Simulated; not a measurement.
# BClF2: molecular dynamics

Purpose: to follow the molecule's vibrations and see whether its bonds hold. The start is relaxed first. Runs: 150 steps of 2 fs under a Nosé-Hoover thermostat at 1500 K; 40 steps of 8 fs at constant energy, with velocities drawn for 200 K. SMILES of the start: FB(F)Cl.

Program: an electronic-structure code. Level of theory: RKS revPBE-D4/def2-SVP. These are calculated values, not measurements.

## Step 1: The structure to begin with

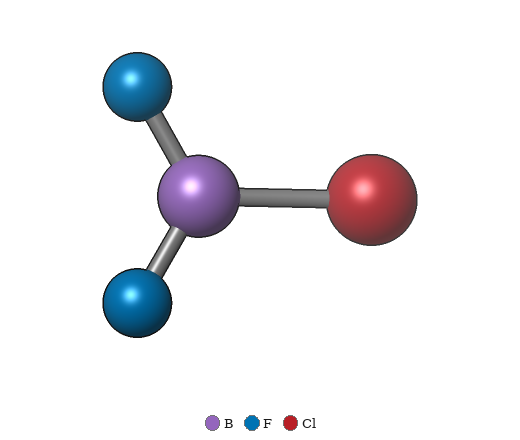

The starting structure, seen from a chosen angle (boron purple, fluorine blue, chlorine red).

Coordinates:

```xyz
4

B     0.0000    0.0000    0.0000
F     0.0000    0.0000    1.3200
Cl    1.6108    0.0000   -0.9300
F    -1.1431    0.0000   -0.6600
```

## Step 2: Relaxing the start

File input.yaml:

```yaml
crystal:
  periodic: [false, false, false]
  atoms:
    - { symbol: B, position_ang: [0.0, 0.0, 0.0] }
    - { symbol: F, position_ang: [0.0, 0.0, 1.32] }
    - { symbol: Cl, position_ang: [1.6108, 0.0, -0.93] }
    - { symbol: F, position_ang: [-1.1431, 0.0, -0.66] }
basis:
  gaussian: { orbitals: def2-SVP }
hamiltonian:
  xc: revpbe
  dispersion: d4
relax:
  f_tol: 0.02
  max_steps: 40
output:
  orbitals: {}
```

Command:

```bash
dft run input.yaml --threads 1 --pin off --max-ram 2048MiB --backend cpu --events-out ev --progress --plain --runs-dir out
```

Output (excerpt; [...] marks lines left out):

```text
Warning: RAYON_NUM_THREADS=1 ignored (pool sized by the plan → 1); use --threads N
[...]
Functional definition: revPBE
[...]
645 factors; their error is unknown
[...]
mean field -18623.87666853 eV, -684.4148438516 hartree, gradient 7.4e-6 eV, S^2 0.000000; 0 other end points of the search recorded, 0 dependent functions left out
[...]
reference -18623.87669789 eV, -684.4148449304 hartree; 20, 20 occupied and 40, 40 virtual orbitals, 645 factors
relax step   1: F+E_penalty+E_count = -18624.08961936 eV  Δ(F+E_penalty+E_count) = +0.000e0 eV  max|allowed force component| = 1.575e0 eV/Å  Δτ_max = 0.0000 Å  (25 SCF iters, accepted)
[...]
relax step   4: F+E_penalty+E_count = -18624.18878722 eV  Δ(F+E_penalty+E_count) = -1.537e-2 eV  max|allowed force component| = 5.079e-2 eV/Å  Δτ_max = 0.0267 Å  (25 SCF iters, accepted)
[...]
relax step   5: F+E_penalty+E_count = -18624.18884416 eV  Δ(F+E_penalty+E_count) = -5.695e-5 eV  max|allowed force component| = 4.228e-3 eV/Å  Δτ_max = 0.0008 Å  (19 SCF iters, accepted)
645 factors; their error is unknown
mean field -18623.97189565 eV, -684.4183433837 hartree, gradient 4.2e-5 eV, S^2 0.000000; 1 other end points of the search recorded, 0 dependent functions left out
[...]
reference -18623.97192477 eV, -684.4183444538 hartree; 20, 20 occupied and 40, 40 virtual orbitals, 645 factors
Total energy: -18624.18887328 eV, -684.4263171645 hartree
Atom 0 at     0.027134     0.000000    -0.015659 Å, force    -0.002411     0.000000     0.001388 eV/Å
Atom 1 at     0.017582    -0.000000     1.312231 Å, force     0.000243    -0.000000    -0.004228 eV/Å
Atom 2 at     1.550607    -0.000000    -0.895230 Å, force    -0.001605    -0.000000     0.000934 eV/Å
Atom 3 at    -1.127623    -0.000000    -0.671342 Å, force     0.003773    -0.000000     0.001907 eV/Å
Dipole moment:     0.031172     0.000000    -0.017997 e Å
```

It took 6.5 s on 1 thread of Arm Neoverse V1, shared host; peak memory 0.1 GiB.

Relaxation path:

```
step  energy from step 1 (eV)  largest force component (eV/Å)
   1                   0.0000                          1.5750
   2                  -0.0723                          1.0019
   3                  -0.0838                          0.3616
   4                  -0.0992                          0.0508
   5                  -0.0992                          0.0042
```

Step 1 is the start.

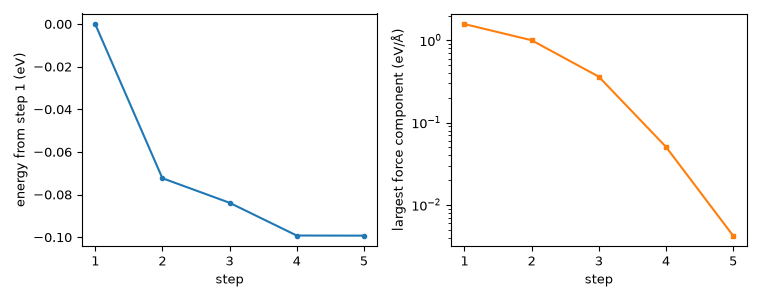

Energy and largest force along the relaxation.

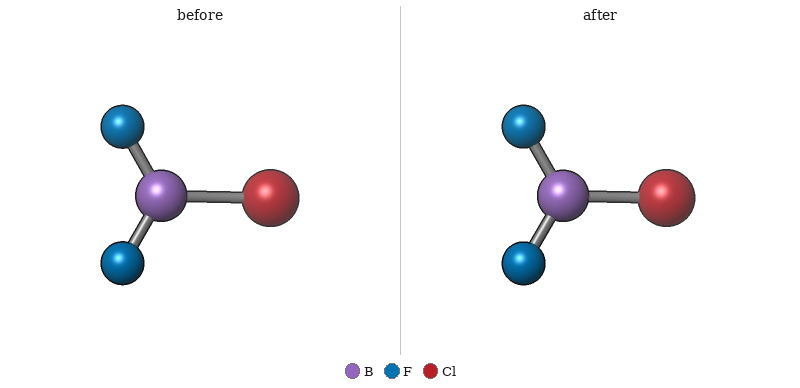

The structure before (left) and after (right), drawn at the same scale.

After: Bond lengths: B1–F2 1.328 Å, B1–Cl3 1.759 Å, B1–F4 1.328 Å. Angles: F2–B1–Cl3 120.4°, F2–B1–F4 119.2°, Cl3–B1–F4 120.4°.

## Step 3: Run 1

150 steps of 2 fs under a Nosé-Hoover thermostat at 1500 K, from the relaxed start.

File input.yaml:

```yaml
crystal:
  periodic: [false, false, false]
  atoms:
    - { symbol: B, position_ang: [0.027134, 0.0, -0.015659] }
    - { symbol: F, position_ang: [0.017582, 0.0, 1.312231] }
    - { symbol: Cl, position_ang: [1.550607, 0.0, -0.89523] }
    - { symbol: F, position_ang: [-1.127623, 0.0, -0.671342] }
basis:
  gaussian: { orbitals: def2-SVP }
hamiltonian:
  xc: revpbe
  dispersion: d4
md:
  timestep: 2.0
  n_steps: 150
  ensemble: nvt_nose_hoover
  temperature: 1500.0
  initial_velocities: maxwell_boltzmann
  seed: 758651
```

Command:

```bash
dft run input.yaml --threads 1 --pin off --max-ram 2048MiB --backend cpu --events-out ev --progress --plain --runs-dir out
```

Output (excerpt; [...] marks lines left out):

```text
Warning: RAYON_NUM_THREADS=1 ignored (pool sized by the plan → 1); use --threads N
[...]
[... 1 set-up line as earlier in the session ...]
[...]
645 factors; their error is unknown
[...]
mean field -18623.97189565 eV, -684.4183433835 hartree, gradient 1.7e-5 eV, S^2 0.000000; 0 other end points of the search recorded, 0 dependent functions left out
[...]
reference -18623.97192477 eV, -684.4183444536 hartree; 20, 20 occupied and 40, 40 virtual orbitals, 645 factors
md step     0: t =     0.00 fs  T =  1500.0 K  F+E_penalty+E_count = -18624.18884416 eV  E_kin = 0.387780 eV  conserved = -18623.80106417 eV  (24 SCF iters)
[...]
md step    19: t =    38.00 fs  T =   751.7 K  F+E_penalty+E_count = -18623.97208015 eV  E_kin = 0.194325 eV  conserved = -18623.79047879 eV  (24 SCF iters, 3 dispersion substeps)
[...]
md step    38: t =    76.00 fs  T =   267.9 K  F+E_penalty+E_count = -18623.79202793 eV  E_kin = 0.069270 eV  conserved = -18623.78448723 eV  (24 SCF iters, 3 dispersion substeps)
[...]
md step    57: t =   114.00 fs  T =  1329.1 K  F+E_penalty+E_count = -18623.95505868 eV  E_kin = 0.343596 eV  conserved = -18623.78884751 eV  (24 SCF iters, 3 dispersion substeps)
[...]
md step    74: t =   148.00 fs  T =  1197.3 K  F+E_penalty+E_count = -18623.76080866 eV  E_kin = 0.309516 eV  conserved = -18623.78404444 eV  (23 SCF iters, 3 dispersion substeps)
md step    75: t =   150.00 fs  T =  1817.8 K  F+E_penalty+E_count = -18623.91960068 eV  E_kin = 0.469925 eV  conserved = -18623.79438650 eV  (23 SCF iters, 3 dispersion substeps)
```

## Step 4: The log goes on: dynamics from the start

Output, continued (excerpt; [...] marks lines left out):

```text
md step    76: t =   152.00 fs  T =  2042.3 K  F+E_penalty+E_count = -18623.96266109 eV  E_kin = 0.527979 eV  conserved = -18623.79451595 eV  (23 SCF iters, 3 dispersion substeps)
[...]
md step    94: t =   188.00 fs  T =   713.3 K  F+E_penalty+E_count = -18623.41444176 eV  E_kin = 0.184406 eV  conserved = -18623.77201846 eV  (24 SCF iters, 3 dispersion substeps)
[...]
md step   112: t =   224.00 fs  T =  2768.5 K  F+E_penalty+E_count = -18623.83570495 eV  E_kin = 0.715724 eV  conserved = -18623.78709687 eV  (27 SCF iters, 3 dispersion substeps)
[...]
md step   130: t =   260.00 fs  T =  2409.8 K  F+E_penalty+E_count = -18623.71543277 eV  E_kin = 0.622981 eV  conserved = -18623.78665642 eV  (23 SCF iters, 3 dispersion substeps)
[...]
md step   148: t =   296.00 fs  T =   592.9 K  F+E_penalty+E_count = -18623.26082393 eV  E_kin = 0.153278 eV  conserved = -18623.77242647 eV  (24 SCF iters, 3 dispersion substeps)
[...]
md step   149: t =   298.00 fs  T =   883.1 K  F+E_penalty+E_count = -18623.33865662 eV  E_kin = 0.228307 eV  conserved = -18623.77431790 eV  (24 SCF iters, 3 dispersion substeps)
[...]
md step   150: t =   300.00 fs  T =  1475.4 K  F+E_penalty+E_count = -18623.49772525 eV  E_kin = 0.381417 eV  conserved = -18623.77893673 eV  (25 SCF iters, 3 dispersion substeps)
Total energy: -18623.49775490 eV, -684.4009190325 hartree
Atom 0 at     0.088165     0.235146    -0.035455 Å, force    -2.165746    -3.502607     1.033159 eV/Å
Atom 1 at    -0.078129    -0.061002     1.280499 Å, force     1.612566     1.342234     0.109235 eV/Å
Atom 2 at     1.583164    -0.004045    -0.926314 Å, force    -0.137712     0.810572     0.186204 eV/Å
Atom 3 at    -1.127389    -0.065248    -0.570346 Å, force     0.690892     1.349801    -1.328598 eV/Å
Dipole moment:     0.161214     0.173877    -0.083258 e Å
```

Wall time 2.5 min (1 thread of Arm Neoverse V1, shared host); peak memory 0.097 GiB.

## Step 5: What the atoms did

One step in 8; energies are changes from step 0:

```
time (fs)  T (K)  potential energy change (meV/atom)  conserved energy change (meV/atom)
      0.0   1500                                 0.0                                0.00
     16.0    880                                42.0                                1.37
     32.0    754                                53.0                                2.31
     48.0    294                                88.2                                4.24
     64.0    330                                90.1                                3.72
     80.0    856                                61.2                                3.03
     96.0   1349                                39.1                                0.88
    112.0   1664                                32.9                                1.82
    128.0   1272                                76.8                                2.90
    144.0   1050                               114.0                                5.44
    160.0   1010                               137.8                                5.89
    176.0   1212                               149.0                                5.52
    192.0   2147                               100.7                                3.59
    208.0   2290                               113.0                                4.09
    224.0   2769                                88.3                                3.49
    240.0   1294                               192.1                                6.47
    256.0   2702                               102.8                                6.32
    272.0   1091                               205.8                                6.62
    288.0   2553                               104.7                                4.47
    300.0   1475                               172.8                                5.53
```

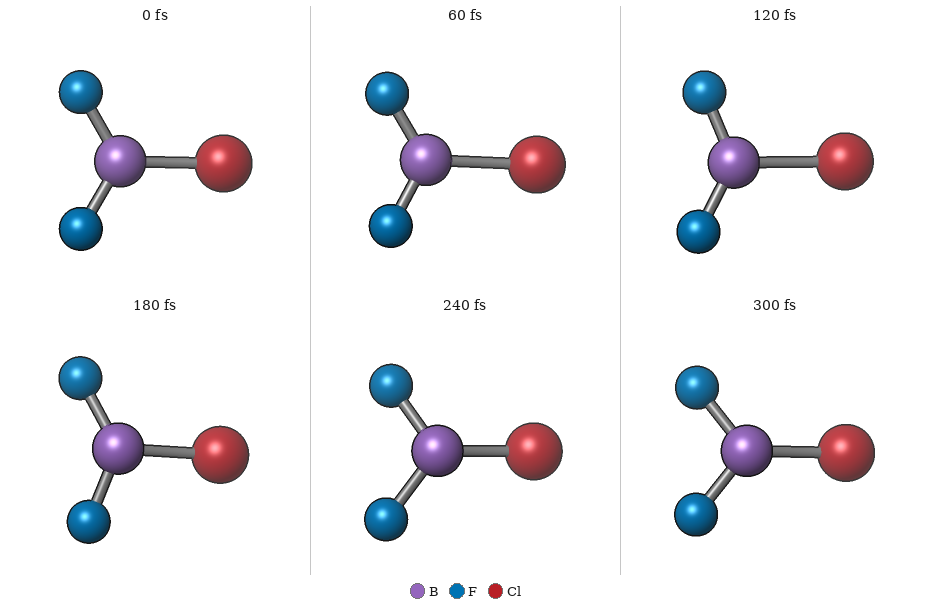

Six frames of the run, seen from a chosen angle. Sticks join atoms within a bonding distance in each frame.

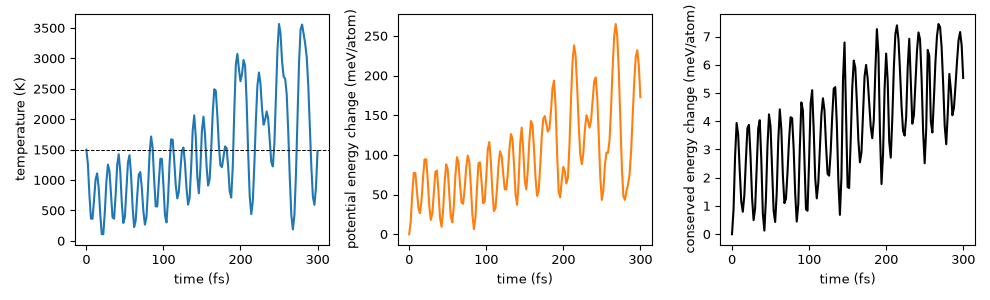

Traces against time; each panel has its own scale. The dashed line is the set temperature.

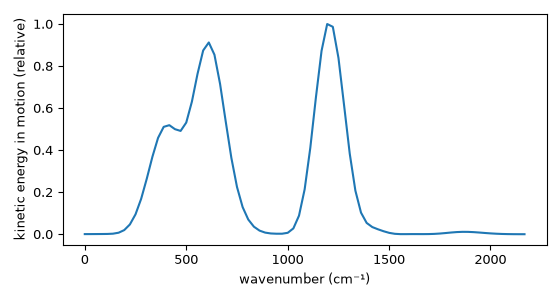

Power spectrum of the mass-weighted velocities; a run of 300 fs resolves no finer than about 220 cm⁻¹.

Maxima of the velocity power spectrum (cm⁻¹, relative height; resolution about 220 cm⁻¹): 420 (52), 610 (91), 1200 (100).

(Continued in part 2 of 2.)
